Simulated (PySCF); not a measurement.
## NMR shielding calculation of C₆H₅ClO

The run: NMR shielding calculation of C₆H₅ClO (3-chlorophenol), SMILES Oc1cccc(Cl)c1. Method and program: GIAO PBE0/pcSseg-1 NMR shielding, non-relativistic, gas phase (PySCF 2.14.0).

The geometry comes from this level: GFN2-xTB, MD frame at 250 fs, 400 K. It belongs to a series of runs on one base structure; here: MD frame at 250 fs, 400 K. Figures and captions count atoms from 1; the log counts them from 0 in places.

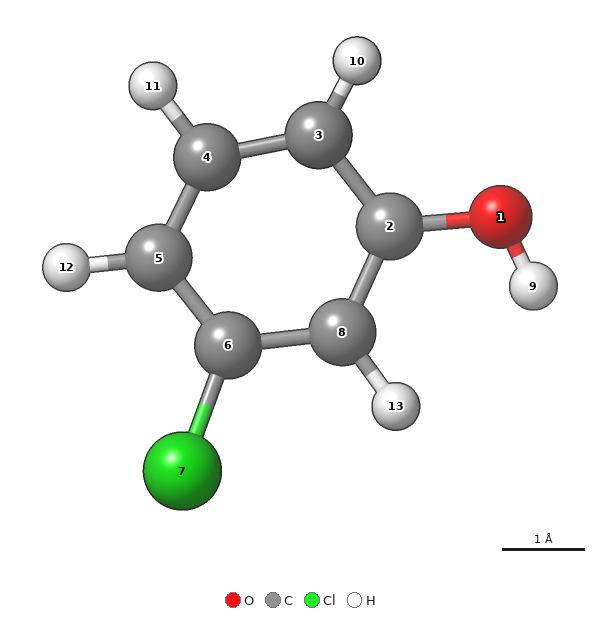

*The structure as given in the input (ball-and-stick view, seen on its broad side; atoms are numbered from 1 in the order of the input).*

Bond lengths as drawn: C–C 1.37 to 1.42 Å, C–Cl 1.65 Å, C–H 1.03 to 1.13 Å, C–O 1.36 Å and H–O 0.94 Å.

**The input**
```
{"job": {"kind": "nmr", "xc": "PBE0", "basis": "pcSseg-1", "pop": false}, "charge": 0, "multiplicity": 1}
O      2.170400    -0.194000     0.122800
C      0.817600    -0.081100     0.149000
C      0.148800     1.086700     0.613800
C     -1.238000     1.074100     0.531600
C     -2.032400     0.020900     0.179000
C     -1.377000    -1.153900    -0.077300
Cl    -2.191800    -2.573400    -0.252200
C      0.025100    -1.222300    -0.128700
H      2.422100    -1.058000    -0.135800
H      0.765400     1.842400     0.950700
H     -1.744400     2.007100     0.807900
H     -3.160500     0.095500     0.182500
H      0.513800    -2.226900    -0.259600
```

The first line tells a small driver script what to run in PySCF; the rest is the geometry in Å.

Run on 1 CPU thread, shared host.

Launch command:
```bash
OMP_NUM_THREADS=1 python <driver script> task.json out
```

**The program's output**
```
coarse grid: 12328 points
cycle   1  E = -766.3625655949  dE =  1.585e+00  |g| = 6.014e-01  |ddm| = 3.749e+00
cycle   2  E = -766.3180012225  dE =  4.456e-02  |g| = 7.873e-01  |ddm| = 1.227e+00
cycle   3  E = -766.4318222397  dE = -1.138e-01  |g| = 1.066e-01  |ddm| = 7.587e-01
cycle   4  E = -766.4342440764  dE = -2.422e-03  |g| = 3.995e-02  |ddm| = 1.485e-01
cycle   5  E = -766.4346101320  dE = -3.661e-04  |g| = 1.418e-02  |ddm| = 5.368e-02
cycle   6  E = -766.4346552149  dE = -4.508e-05  |g| = 3.788e-03  |ddm| = 1.605e-02
cycle   7  E = -766.4346585457  dE = -3.331e-06  |g| = 1.495e-03  |ddm| = 5.309e-03
final grid: 117064 points
cycle   8  E = -766.4906626010  dE = -2.625e-05  |g| = 9.258e-03  |ddm| = 3.921e-02
cycle   9  E = -766.4906422080  dE =  2.039e-05  |g| = 1.365e-02  |ddm| = 2.106e-02
cycle  10  E = -766.4906810581  dE = -3.885e-05  |g| = 1.108e-03  |ddm| = 1.264e-02
cycle  11  E = -766.4906812716  dE = -2.135e-07  |g| = 2.653e-04  |ddm| = 1.212e-03
cycle  12  E = -766.4906812864  dE = -1.476e-08  |g| = 6.677e-05  |ddm| = 3.689e-04
cycle  13  E = -766.4906812873  dE = -9.377e-10  |g| = 2.360e-05  |ddm| = 9.421e-05
```

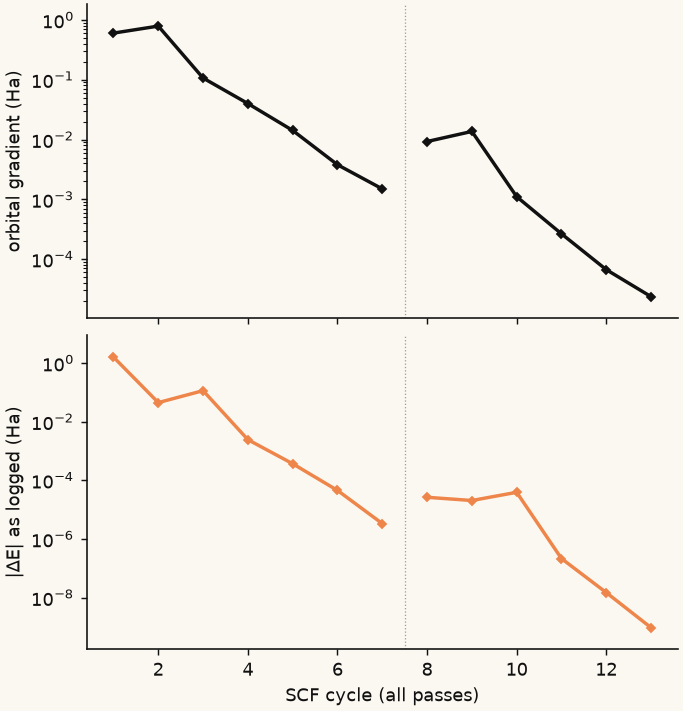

*Convergence of the self-consistent field: orbital gradient and size of the energy change against the SCF cycle. The dotted line marks the change from a coarse to the final integration grid.*

The first 7 cycles use a coarse grid, the final grid takes over at cycle 8, and the field converges after 13 cycles in all.

```
converged SCF energy = -766.4906812873

GIAO shielding tensors (ppm)
atom      isotropic    diamagn.    paramagn.     s11        s22        s33       span
  0 O      210.780     388.661    -177.881    150.849    228.707    252.783    101.935
  1 C       13.162     253.674    -240.512    -85.854      6.610    118.731    204.584
  2 C       70.902     251.167    -180.265    -15.240     55.157    172.790    188.030
  3 C       53.492     252.665    -199.173    -46.691     30.502    176.664    223.355
  4 C       63.716     250.226    -186.510    -29.946     65.481    155.614    185.560
  5 C       45.337     253.497    -208.160    -56.028     51.103    140.936    196.964
  6 Cl     739.145    1145.500    -406.355    594.453    661.204    961.778    367.325
  7 C       57.313     255.320    -198.007    -22.877     71.023    123.793    146.669
  8 H       27.872      33.791      -5.919     20.152     26.982     36.481     16.329
  9 H       25.214      31.732      -6.518     22.589     24.443     28.609      6.020
 10 H       24.340      28.476      -4.136     20.314     26.042     26.663      6.349
 11 H       23.752      28.590      -4.837     19.688     24.112     27.457      7.768
 12 H       24.214      30.950      -6.736     19.752     23.282     29.610      9.858
```

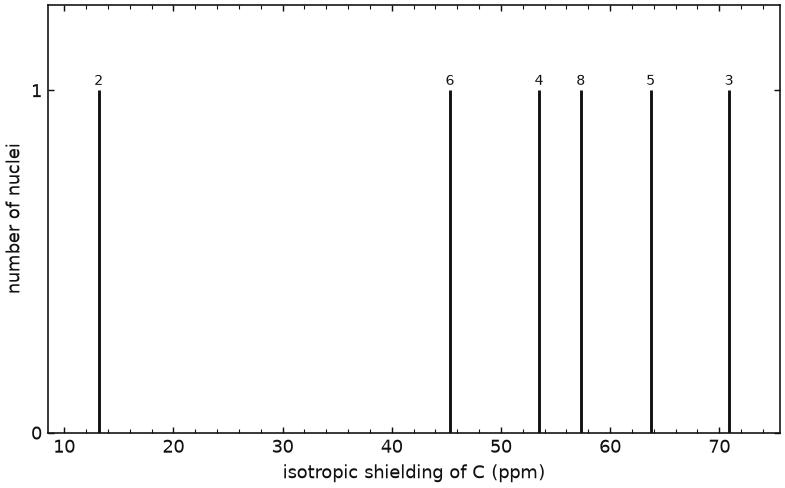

*Isotropic shieldings of the carbon nuclei in this fixed geometry, labelled by atom number; shielding grows to the right, so chemical shift grows to the left.*

The least shielded is C2 (13.2 ppm), the most shielded C3 (70.9 ppm).

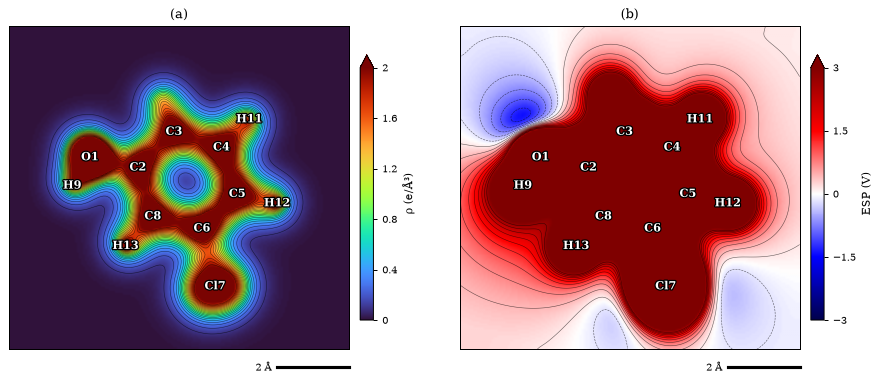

*(a) total electron density; (b) electrostatic potential on the plane of atoms C6, C5 and H12.*

Atoms in the plane: O, C, Cl and H. C–O (1.36 Å): ρ at the midpoint is about 2.3 e/Å³, with its minimum of 2 e/Å³ about 0.5 Å from C. C–C (1.37 Å): ρ at the midpoint is about 2.2 e/Å³. C–Cl (1.65 Å): ρ is about 1.7 e/Å³ halfway. O–H (0.94 Å): ρ at the midpoint is about 4 e/Å³, with its minimum of 2.6 e/Å³ about 0.7 Å from O. C–C (1.42 Å): ρ at the midpoint is about 2 e/Å³.

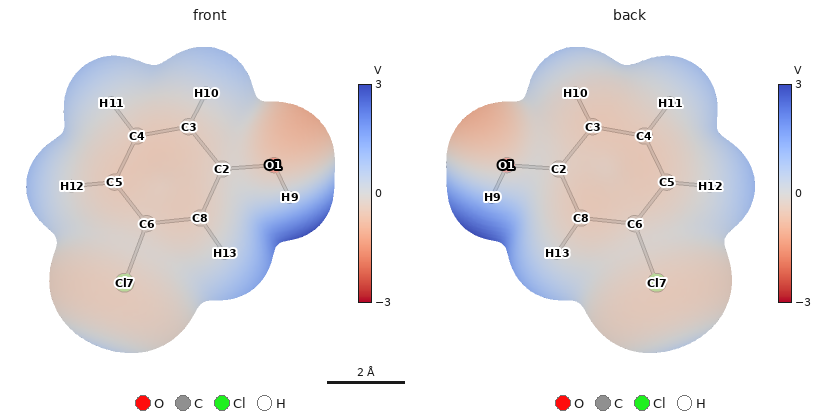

*The molecular electrostatic potential painted on the density surface at 0.002 e/bohr³, seen face on and from behind; red is negative and blue positive.*

Its dipole moment is 0.70 D.

**Summary**

```tsv
quantity	value
outcome	converged
total energy	−766.490681 hartree
HOMO	−6.83 eV
LUMO	−0.58 eV
dipole moment	0.70 D
isotropic shielding, O	210.8 ppm
isotropic shielding, C	13.2 to 70.9 ppm
isotropic shielding, Cl	739.1 ppm
isotropic shielding, H	23.8 to 27.9 ppm
wall time	66 s
peak memory	0.75 GiB
```

Hardware: one thread of Intel Xeon at 2.5 GHz. The machine was shared with other jobs.
